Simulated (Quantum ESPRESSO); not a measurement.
# Electron bands of SnSe₂

A single layer of SnSe₂ with a hexagonal cell, 3.2 Å from its lowest to its highest nuclei, with a = 3.873 Å in the plane. The plot shows bands taken from a PBE calculation by Quantum ESPRESSO (a plane-wave cutoff of 1415 eV). Dots are the computed points. Zero is the top of the valence band.

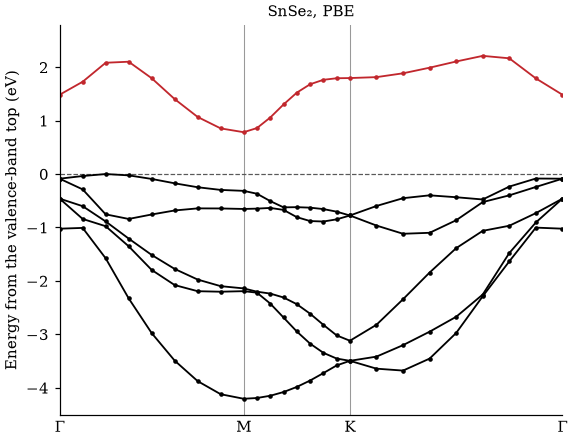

Along this path the valence-band top lies between Γ and M (about 25 % of the way from Γ) and the conduction-band bottom at M. That makes an indirect gap of 0.78 eV. Vertical transitions start at 1.10 eV, at M. The uppermost set of filled bands, five in number, spans 4.2 eV on these lines. Spin–orbit coupling is left out.

| point | highest filled (eV) | lowest empty (eV) | difference (eV) |
| --- | --- | --- | --- |
| Γ | −0.09 | 1.48 | 1.57 |
| M | −0.31 | 0.78 | 1.10 |
| K | −0.78 | 1.80 | 2.57 |

Measured cost of this study's runs, whether or not they are used above (Quantum ESPRESSO's pw.x, PBE, SnSe2, 3 atoms, cutoff 104 Ry), all on 8 MPI ranks of Arm Neoverse V2, shared host:

| run | k-mesh | wall time |
| --- | --- | --- |
| SCF | 9×9×1 | 36 s |
| bands at fixed density | – | 12 s |

Each time is that of one step. Some steps read the files of earlier runs, which need not all be listed here.

[This study's Quantum ESPRESSO runs used version 7.5.]
